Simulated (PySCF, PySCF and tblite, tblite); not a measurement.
# C₅H₈S₂: a path driven as rotation about a bond, and NMR exchange, part 2 of 2

PySCF and tblite. Atoms count from 0.

## 9. The path in numbers

What the job is given:

```
{"job": {"smiles": "CC(=S)C=C(C)S", "charge": 0, "mult": 1, "motion": "rotation", "what": "enol ether", "atoms": [4, 6], "drives": [{"terms": [["t", [3, 4, 6, 14], 0.5], ["t", [5, 4, 6, 14], 0.5]], "by": 180, "n": 12}], "study": "path", "level": {"kind": "nmr", "xc": "PBE0", "basis": "pcSseg-1"}, "fields": [80, 700, 800], "first": 5, "seed": 927, "kind": "path"}, "charge": 0, "multiplicity": 1}
C     -1.896222    -0.031212    -0.565041
C     -1.421625     0.074024     0.846788
S     -2.540198     0.141621     2.057248
C     -0.045496     0.136175     1.210753
C      1.077335     0.052949     0.458186
C      1.178774    -0.168665    -1.013106
S      2.585662     0.246048     1.347377
H     -2.975586     0.098103    -0.591926
H     -1.431461     0.724726    -1.194928
H     -1.663530    -1.014775    -0.974056
H      0.107028     0.279648     2.274366
H      2.183637    -0.472341    -1.299955
H      0.937678     0.749420    -1.550836
H      0.486107    -0.942393    -1.333417
H      3.413482     0.134664     0.306635
```

The log of the run:

```text
stationary points (kcal/mol above the start)
  n  kind          group   xTB      DFT    lowest mode
  0  minimum      C1       0.00     0.00      32.1
  1  saddle       C1       4.77     4.60    -323.5
  2  minimum      Cs      -1.76    -1.45      47.2

GFN2-xTB energies: T/K, barrier G, reaction G (kcal/mol), k forward, k back (1/s)
 150.00     4.22    -1.49   2.26e+06   3.03e+04
 200.00     4.26    -1.44   9.13e+07   4.88e+06
 250.00     4.33    -1.39   8.52e+08   1.05e+08
 298.15     4.41    -1.33   3.63e+09   7.65e+08
 350.00     4.51    -1.28   1.11e+10   3.54e+09
 400.00     4.62    -1.22   2.49e+10   1.07e+10
 500.00     4.87    -1.12   7.73e+10   5.01e+10

PBE0/pcSseg-1 + D3(BJ) energies: T/K, barrier G, reaction G (kcal/mol), k forward, k back (1/s)
 150.00     4.05    -1.18   3.88e+06   1.51e+05
 200.00     4.10    -1.12   1.37e+08   1.63e+07
 250.00     4.17    -1.07   1.18e+09   2.74e+08
 298.15     4.25    -1.02   4.77e+09   1.71e+09
 350.00     4.35    -0.96    1.4e+10   7.04e+09
 400.00     4.46    -0.91   3.05e+10   1.95e+10
 500.00     4.71    -0.80   9.09e+10   8.11e+10
```

Barriers by level (kcal/mol; entropies in cal/(mol K)). Zero-point and thermal terms come from xTB in every row. ΔG‡ leaves symmetry out; the rate counts one path; effective ΔG‡, where given, is the barrier that would give that rate by Eyring's equation alone:

```tsv
level	ΔE‡	with zero-point	ΔH‡	ΔS‡	ΔG‡ (298 K)	ΔE of reaction	k at 298 K (1/s)	effective ΔG‡
GFN2-xTB	4.77	4.19	3.91	-1.7	4.41	-1.76	3.6e+09	4.41
PBE0/pcSseg-1 + D3(BJ)	4.60	4.03	3.75	-1.7	4.25	-1.45	4.8e+09	4.25
```

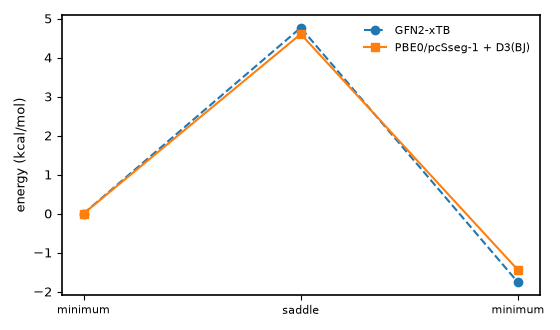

The xTB stationary points, at both levels.

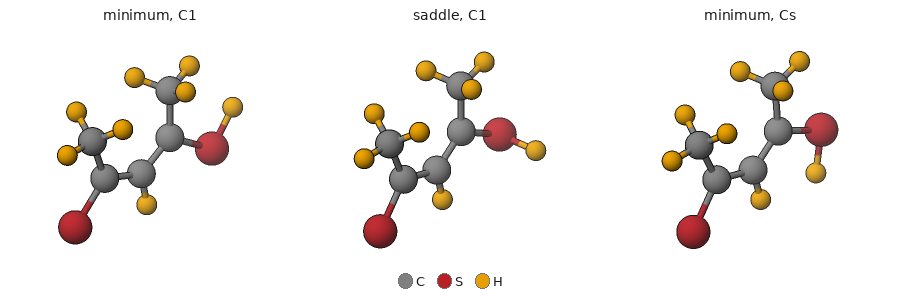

The stationary points in order.

Sites that the driver pairs across this motion, and where their lines would merge (no couplings; faster rotations or exchange between molecules can average them sooner):

```tsv
nucleus	sites: shielding (ppm)	proton frequency (MHz)	spread (Hz)	coalescence (K)	lines at 298 K
13C	C5: 156.6; C5 (end): 164.0	800	1492	not given	–
1H	H14: 28.43; H14 (end): 27.68	800	602	not given	–
13C	C3: 44.7; C3 (end): 43.1	800	329	not given	–
1H	H11, H12, H13: 29.11; H11, H12, H13 (end): 29.31	800	157	not given	–
1H	H10: 24.24; H10 (end): 24.07	800	130	not given	–
13C	C0: 146.5; C0 (end): 147.1	800	118	not given	–
13C	C4: 31.6; C4 (end): 31.2	800	84	not given	–
```

A dash: the driver gave no coalescence for this row (it judged the minor form too scarce).

Rows that set an atom against itself at the end compare its shielding in the two forms.

## 10. Shieldings, start: PBE/pcSseg-1

What the job is given:

```
{"job": {"kind": "nmr", "xc": "PBE", "basis": "pcSseg-1", "pop": false}, "charge": 0, "multiplicity": 1}
C     -1.896222    -0.031212    -0.565041
C     -1.421625     0.074024     0.846788
S     -2.540198     0.141621     2.057248
C     -0.045496     0.136175     1.210753
C      1.077335     0.052949     0.458186
C      1.178774    -0.168665    -1.013106
S      2.585662     0.246048     1.347377
H     -2.975586     0.098103    -0.591926
H     -1.431461     0.724726    -1.194928
H     -1.663530    -1.014775    -0.974056
H      0.107028     0.279648     2.274366
H      2.183637    -0.472341    -1.299955
H      0.937678     0.749420    -1.550836
H      0.486107    -0.942393    -1.333417
H      3.413482     0.134664     0.306635
```

The log of the run:

```text
coarse grid: 13640 points
cycle   1  E = -990.8838819717  dE =  6.968e-01  |g| = 5.525e-01  |ddm| = 3.865e+00
cycle   2  E = -990.6545973205  dE =  2.293e-01  |g| = 9.664e-01  |ddm| = 2.193e+00
cycle   3  E = -990.9202084479  dE = -2.656e-01  |g| = 4.051e-01  |ddm| = 1.921e+00
cycle   4  E = -990.9757433844  dE = -5.553e-02  |g| = 7.480e-02  |ddm| = 6.377e-01
cycle   5  E = -990.9765262210  dE = -7.828e-04  |g| = 6.119e-02  |ddm| = 1.920e-01
cycle   6  E = -990.9775295356  dE = -1.003e-03  |g| = 1.751e-02  |ddm| = 8.355e-02
cycle   7  E = -990.9775953245  dE = -6.579e-05  |g| = 7.099e-03  |ddm| = 2.305e-02
cycle   8  E = -990.9776087372  dE = -1.341e-05  |g| = 1.407e-03  |ddm| = 9.767e-03
cycle   9  E = -990.9776092614  dE = -5.242e-07  |g| = 2.786e-04  |ddm| = 2.145e-03
final grid: 122512 points
cycle  10  E = -991.0410650607  dE = -2.621e-05  |g| = 1.849e-02  |ddm| = 7.299e-02
cycle  11  E = -991.0403988865  dE =  6.662e-04  |g| = 5.006e-02  |ddm| = 7.470e-02
cycle  12  E = -991.0411124321  dE = -7.135e-04  |g| = 1.084e-02  |ddm| = 7.385e-02
cycle  13  E = -991.0411538952  dE = -4.146e-05  |g| = 2.082e-03  |ddm| = 1.795e-02
cycle  14  E = -991.0411551866  dE = -1.291e-06  |g| = 8.399e-04  |ddm| = 3.939e-03
cycle  15  E = -991.0411553896  dE = -2.030e-07  |g| = 1.907e-04  |ddm| = 1.122e-03
cycle  16  E = -991.0411553986  dE = -8.979e-09  |g| = 6.867e-05  |ddm| = 3.186e-04
cycle  17  E = -991.0411554001  dE = -1.517e-09  |g| = 1.489e-05  |ddm| = 1.108e-04
cycle  18  E = -991.0411554002  dE = -6.230e-11  |g| = 5.943e-06  |ddm| = 2.899e-05
converged SCF energy = -991.0411554002

GIAO shielding tensors (ppm)
atom      isotropic    diamagn.    paramagn.     s11        s22        s33       span
  0 C      141.714     249.813    -108.099    124.101    129.613    171.429     47.327
  1 C      -49.972     255.657    -305.628   -191.398    -97.669    139.152    330.550
  2 S     -621.705    1056.176   -1677.881  -2000.727   -254.172    389.784   2390.511
  3 C       41.146     250.129    -208.982    -44.260     57.263    110.437    154.697
  4 C       31.116     262.255    -231.139    -48.142      8.900    132.590    180.732
  5 C      151.109     250.168     -99.060    131.313    145.806    176.207     44.894
  6 S      391.239    1055.161    -663.922    235.240    284.998    653.479    418.239
  7 H       28.295      29.139      -0.844     24.423     28.575     31.887      7.464
  8 H       28.655      31.675      -3.020     24.555     30.321     31.090      6.535
  9 H       28.634      30.691      -2.058     25.112     29.397     31.392      6.280
 10 H       24.178      32.334      -8.157     19.888     20.217     32.429     12.541
 11 H       29.897      31.019      -1.122     25.157     31.151     33.383      8.226
 12 H       28.620      30.865      -2.245     25.368     27.154     33.338      7.971
 13 H       28.395      32.148      -3.753     23.667     28.186     33.333      9.666
 14 H       28.391      29.873      -1.483     22.334     28.317     34.521     12.188
```

Run time: 35 s. Hardware: 1 thread of Intel Xeon Platinum 8488C, shared host; peak memory 0.66 GiB.

This run: HOMO -4.74 eV, LUMO -3.04 eV; dipole 5.37 D.

## 11. Single-point energy, saddle of leg 1: PBE/pcSseg-1

What the job is given:

```
{"job": {"kind": "sp", "xc": "PBE", "basis": "pcSseg-1", "pop": false}, "charge": 0, "multiplicity": 1}
C     -1.882274     0.038068    -0.544315
C     -1.350646     0.163182     0.841634
S     -2.388764     0.441395     2.085110
C      0.047537     0.051428     1.153016
C      1.102656    -0.150054     0.346642
C      1.141138    -0.348286    -1.128009
S      2.716514    -0.239686     1.155043
H     -2.962624     0.160700    -0.533390
H     -1.448555     0.796688    -1.194613
H     -1.643964    -0.940351    -0.959719
H      0.255846     0.155558     2.211064
H      2.164860    -0.514660    -1.454225
H      0.750497     0.526250    -1.647460
H      0.543682    -1.210459    -1.420803
H      2.954098     1.070227     1.090026
```

The log of the run:

```text
coarse grid: 13640 points
cycle   1  E = -990.8903916747  dE =  6.624e-01  |g| = 5.250e-01  |ddm| = 3.865e+00
cycle   2  E = -990.7808546324  dE =  1.095e-01  |g| = 7.938e-01  |ddm| = 1.505e+00
cycle   3  E = -990.9304272567  dE = -1.496e-01  |g| = 3.413e-01  |ddm| = 1.207e+00
cycle   4  E = -990.9676566067  dE = -3.723e-02  |g| = 7.587e-02  |ddm| = 5.398e-01
cycle   5  E = -990.9692566433  dE = -1.600e-03  |g| = 3.213e-02  |ddm| = 1.543e-01
cycle   6  E = -990.9694871901  dE = -2.305e-04  |g| = 1.420e-02  |ddm| = 4.864e-02
cycle   7  E = -990.9695363770  dE = -4.919e-05  |g| = 4.345e-03  |ddm| = 1.965e-02
cycle   8  E = -990.9695410035  dE = -4.627e-06  |g| = 1.203e-03  |ddm| = 5.917e-03
final grid: 122512 points
cycle   9  E = -991.0323231408  dE = -5.588e-06  |g| = 1.870e-02  |ddm| = 6.525e-02
cycle  10  E = -991.0315223337  dE =  8.008e-04  |g| = 5.375e-02  |ddm| = 8.144e-02
cycle  11  E = -991.0323775739  dE = -8.552e-04  |g| = 1.076e-02  |ddm| = 7.892e-02
cycle  12  E = -991.0324159038  dE = -3.833e-05  |g| = 1.540e-03  |ddm| = 1.445e-02
cycle  13  E = -991.0324164327  dE = -5.289e-07  |g| = 7.725e-04  |ddm| = 2.534e-03
cycle  14  E = -991.0324166020  dE = -1.693e-07  |g| = 7.347e-05  |ddm| = 1.045e-03
cycle  15  E = -991.0324166032  dE = -1.127e-09  |g| = 3.915e-05  |ddm| = 1.682e-04
cycle  16  E = -991.0324166036  dE = -4.516e-10  |g| = 1.141e-05  |ddm| = 6.329e-05
converged SCF energy = -991.0324166036
```

It took 24 s on 1 thread of Intel Xeon Platinum 8488C, shared host; peak memory 0.48 GiB.

This run: HOMO -5.07 eV, LUMO -3.46 eV; dipole 3.51 D.

## 12. Shieldings, end: PBE/pcSseg-1

What the job is given:

```
{"job": {"kind": "nmr", "xc": "PBE", "basis": "pcSseg-1", "pop": false}, "charge": 0, "multiplicity": 1}
C     -1.876269    -0.039382    -0.519209
C     -1.266040     0.260085     0.808409
S     -2.253525     0.621077     2.079986
C      0.139270     0.251537     1.049214
C      1.170384    -0.000821     0.209955
C      1.114984    -0.346830    -1.240726
S      2.820430     0.065928     0.805537
H     -2.957890     0.046190    -0.446737
H     -1.519621     0.656549    -1.276966
H     -1.627328    -1.050470    -0.839036
H      0.384783     0.490087     2.077926
H      2.120403    -0.514881    -1.621189
H      0.662834     0.461102    -1.813763
H      0.530417    -1.250230    -1.403327
H      2.542984     0.387618     2.069346
```

The log of the run:

```text
coarse grid: 13640 points
cycle   1  E = -990.8887870140  dE =  6.986e-01  |g| = 5.477e-01  |ddm| = 3.862e+00
cycle   2  E = -990.6607657186  dE =  2.280e-01  |g| = 9.621e-01  |ddm| = 2.185e+00
cycle   3  E = -990.9200016953  dE = -2.592e-01  |g| = 4.081e-01  |ddm| = 1.948e+00
cycle   4  E = -990.9778368004  dE = -5.784e-02  |g| = 7.825e-02  |ddm| = 6.602e-01
cycle   5  E = -990.9787413833  dE = -9.046e-04  |g| = 6.222e-02  |ddm| = 1.899e-01
cycle   6  E = -990.9797946679  dE = -1.053e-03  |g| = 1.728e-02  |ddm| = 8.813e-02
cycle   7  E = -990.9798564827  dE = -6.181e-05  |g| = 7.505e-03  |ddm| = 2.378e-02
cycle   8  E = -990.9798713608  dE = -1.488e-05  |g| = 1.574e-03  |ddm| = 1.040e-02
cycle   9  E = -990.9798720478  dE = -6.870e-07  |g| = 2.706e-04  |ddm| = 2.496e-03
final grid: 122512 points
cycle  10  E = -991.0431674739  dE = -5.822e-06  |g| = 1.890e-02  |ddm| = 5.720e-02
cycle  11  E = -991.0424255429  dE =  7.419e-04  |g| = 5.241e-02  |ddm| = 7.968e-02
cycle  12  E = -991.0432225216  dE = -7.970e-04  |g| = 1.060e-02  |ddm| = 7.685e-02
cycle  13  E = -991.0432614385  dE = -3.892e-05  |g| = 2.112e-03  |ddm| = 1.697e-02
cycle  14  E = -991.0432628108  dE = -1.372e-06  |g| = 7.701e-04  |ddm| = 3.828e-03
cycle  15  E = -991.0432629780  dE = -1.672e-07  |g| = 1.882e-04  |ddm| = 9.967e-04
cycle  16  E = -991.0432629874  dE = -9.474e-09  |g| = 6.290e-05  |ddm| = 3.054e-04
cycle  17  E = -991.0432629886  dE = -1.166e-09  |g| = 1.474e-05  |ddm| = 9.926e-05
cycle  18  E = -991.0432629887  dE = -6.821e-11  |g| = 5.474e-06  |ddm| = 3.239e-05
converged SCF energy = -991.0432629887

GIAO shielding tensors (ppm)
atom      isotropic    diamagn.    paramagn.     s11        s22        s33       span
  0 C      142.398     249.738    -107.340    127.233    127.750    172.211     44.978
  1 C      -49.613     256.716    -306.329   -190.389    -96.660    138.211    328.600
  2 S     -593.635    1056.736   -1650.371  -1897.184   -248.522    364.801   2261.985
  3 C       38.112     251.762    -213.650    -42.050     68.183     88.204    130.254
  4 C       31.062     262.443    -231.381    -46.603      4.350    135.439    182.042
  5 C      159.342     248.487     -89.146    144.058    158.819    175.148     31.090
  6 S      423.019    1055.721    -632.702    270.423    281.194    717.441    447.018
  7 H       28.298      29.204      -0.905     24.418     28.626     31.850      7.432
  8 H       28.646      31.208      -2.561     24.726     29.920     31.293      6.566
  9 H       28.656      31.080      -2.424     24.835     29.753     31.380      6.544
 10 H       23.930      34.233     -10.303     19.227     20.516     32.046     12.819
 11 H       29.726      28.884       0.842     24.876     30.724     33.578      8.702
 12 H       28.959      30.624      -1.666     25.172     27.556     34.148      8.975
 13 H       28.916      30.809      -1.894     24.977     27.714     34.056      9.078
 14 H       27.683      30.417      -2.734     21.743     25.830     35.476     13.733
```

It took 38 s on 1 thread of Intel Xeon Platinum 8488C, shared host; peak memory 0.69 GiB.

This run: HOMO -4.78 eV, LUMO -3.04 eV; dipole 3.68 D.

## 13. Second level: PBE/pcSseg-1 + D3(BJ)

What the job is given:

```
{"job": {"smiles": "CC(=S)C=C(C)S", "charge": 0, "mult": 1, "motion": "rotation", "what": "enol ether", "atoms": [4, 6], "drives": [{"terms": [["t", [3, 4, 6, 14], 0.5], ["t", [5, 4, 6, 14], 0.5]], "by": 180, "n": 12}], "study": "path", "level": {"kind": "nmr", "xc": "PBE", "basis": "pcSseg-1", "wide": true}, "fields": [80, 700, 800], "first": 5, "seed": 927, "kind": "pathvar"}, "charge": 0, "multiplicity": 1}
C     -1.896222    -0.031212    -0.565041
C     -1.421625     0.074024     0.846788
S     -2.540198     0.141621     2.057248
C     -0.045496     0.136175     1.210753
C      1.077335     0.052949     0.458186
C      1.178774    -0.168665    -1.013106
S      2.585662     0.246048     1.347377
H     -2.975586     0.098103    -0.591926
H     -1.431461     0.724726    -1.194928
H     -1.663530    -1.014775    -0.974056
H      0.107028     0.279648     2.274366
H      2.183637    -0.472341    -1.299955
H      0.937678     0.749420    -1.550836
H      0.486107    -0.942393    -1.333417
H      3.413482     0.134664     0.306635
```

The log of the run:

```text
stationary points (kcal/mol above the start)
  n  kind          group   xTB      DFT    lowest mode
  0  minimum      C1       0.00     0.00      32.1
  1  saddle       C1       4.77     5.49    -323.5
  2  minimum      Cs      -1.76    -1.37      47.2

GFN2-xTB energies: T/K, barrier G, reaction G (kcal/mol), k forward, k back (1/s)
 150.00     4.22    -1.49   2.26e+06   3.03e+04
 200.00     4.26    -1.44   9.13e+07   4.88e+06
 250.00     4.33    -1.39   8.52e+08   1.05e+08
 298.15     4.41    -1.33   3.63e+09   7.65e+08
 350.00     4.51    -1.28   1.11e+10   3.54e+09
 400.00     4.62    -1.22   2.49e+10   1.07e+10
 500.00     4.87    -1.12   7.73e+10   5.01e+10

PBE0/pcSseg-1 + D3(BJ) energies: T/K, barrier G, reaction G (kcal/mol), k forward, k back (1/s)
 150.00     4.05    -1.18   3.88e+06   1.51e+05
 200.00     4.10    -1.12   1.37e+08   1.63e+07
 250.00     4.17    -1.07   1.18e+09   2.74e+08
 298.15     4.25    -1.02   4.77e+09   1.71e+09
 350.00     4.35    -0.96    1.4e+10   7.04e+09
 400.00     4.46    -0.91   3.05e+10   1.95e+10
 500.00     4.71    -0.80   9.09e+10   8.11e+10

PBE/pcSseg-1 + D3(BJ) energies: T/K, barrier G, reaction G (kcal/mol), k forward, k back (1/s)
 150.00     4.94    -1.10   1.98e+05   1.01e+04
 200.00     4.99    -1.04   1.47e+07   2.14e+06
 250.00     5.06    -0.99   1.98e+08   5.41e+07
 298.15     5.14    -0.94   1.07e+09   4.39e+08
 350.00     5.24    -0.88   3.92e+09   2.21e+09
 400.00     5.35    -0.83   9.99e+09   7.06e+09
 500.00     5.60    -0.72   3.73e+10    3.6e+10
```

Barriers by level (kcal/mol; entropies in cal/(mol K)). Zero-point and thermal terms come from xTB in every row. ΔG‡ leaves symmetry out; the rate counts one path; effective ΔG‡, where given, is the barrier that would give that rate by Eyring's equation alone:

```tsv
level	ΔE‡	with zero-point	ΔH‡	ΔS‡	ΔG‡ (298 K)	ΔE of reaction	k at 298 K (1/s)	effective ΔG‡
GFN2-xTB	4.77	4.19	3.91	-1.7	4.41	-1.76	3.6e+09	4.41
PBE0/pcSseg-1 + D3(BJ)	4.60	4.03	3.75	-1.7	4.25	-1.45	4.8e+09	4.25
PBE/pcSseg-1 + D3(BJ)	5.49	4.92	4.64	-1.7	5.14	-1.37	1.1e+09	5.14
```

## 14. Outcome

The summary covers parts 1 to 2.

```
                        quantity                             value
barrier (PBE0/pcSseg-1 + D3(BJ))  ΔE‡ 4.6, ΔG‡(298 K) 4.2 kcal/mol
              barrier (GFN2-xTB)                  ΔE‡ 4.8 kcal/mol
                   rate at 298 K                       4.8e+09 s⁻¹
                 end of the path      -1.4 kcal/mol from the start
```

**Reading.** DFT puts the top 4.6 kcal/mol above the start (xTB: 4.8); the rate from the DFT barrier is 4.8e+09 s⁻¹ at 298 K. An error of 1.4 kcal/mol changes that rate tenfold. PBE/pcSseg-1 + D3(BJ) moves the barrier from 4.6 to 5.5 kcal/mol.
